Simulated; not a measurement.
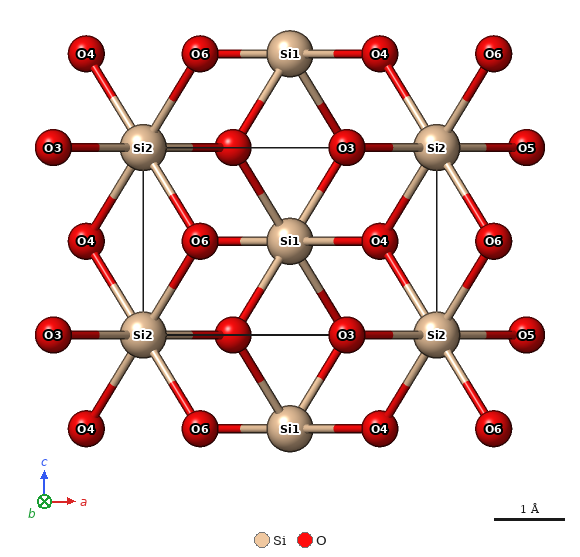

Starting structure of solid SiO$_{2}$ (built on the MgH2-136 type type). The picture is a ball-and-stick view of the cell of the calculation, seen along the b axis.

Computed with DFT, r2SCAN+rVV10, plane waves, PAW.

The input:
```yaml
crystal:
  lattice:
    - [4.1944115854, 0.0, 0.0]
    - [0.0, 4.1944115854, 0.0]
    - [0.0, 0.0, 2.6786109318]
  atoms:
    - { symbol: Si, position: [0.5, 0.5, 0.5] }
    - { symbol: Si, position: [0.0, 0.0, 0.0] }
    - { symbol: O, position: [0.6939435877, 0.6939435877, 0.0] }
    - { symbol: O, position: [0.8060564123, 0.1939435877, 0.5] }
    - { symbol: O, position: [0.3060564123, 0.3060564123, 0.0] }
    - { symbol: O, position: [0.1939435877, 0.8060564123, 0.5] }
kpoints:
  mp_grid: { grid: [6, 6, 8] }
hamiltonian:
  xc: r2scan
  dispersion: rvv10
scf:
  occupations: { method: fermi_dirac, width: 0.03 }
relax:
  f_tol: 0.01
  cell: {}
  max_steps: 120
```

Launched with:
```bash
dft run input.yaml --threads 2 --pin off --max-ram 2211MiB --backend cpu --events-out ev --progress --plain --runs-dir out
```

Question: Predict the outcome.

Answer: Over 4 accepted moves (6 points after the start) the energy falls by 1.3 meV per atom. Largest force component: 0.025 eV/Å at the start, under 0.0001 eV/Å at the end. The pressure goes from −4.08 to 0.00 GPa. The SCF was repeated twice at an unchanged geometry on a basis and grid sized afresh for the cell, which shifted the energy by 0.1 meV per atom at most. The atoms keep their places relative to the cell (all moves are under 0.005 Å). The drawn cell changes as follows: a = b 4.194 → 4.176 Å (−0.4 %), c 2.679 → 2.668 Å (−0.4 %); the volume changes by −1.3 %. Near-neighbour distances that change, for instance: Si1–O4 1.815 → 1.806 Å, Si1–O3 1.766 → 1.759 Å. The space group stays P4_2/mnm (No. 136). Cost: 29 s on 2 threads of Arm Neoverse V1, with other jobs on the host, peak memory 0.51 GiB.

Final geometry:

```
CELL_PARAMETERS angstrom
4.17587 0.00000 0.00000
0.00000 4.17587 0.00000
0.00000 0.00000 2.66817
ATOMIC_POSITIONS crystal
Si 0.50000 0.50000 0.50000
Si 0.00000 0.00000 0.00000
O 0.69422 0.69422 0.00000
O 0.80578 0.19422 0.50000
O 0.30578 0.30578 0.00000
O 0.19422 0.80578 0.50000
```
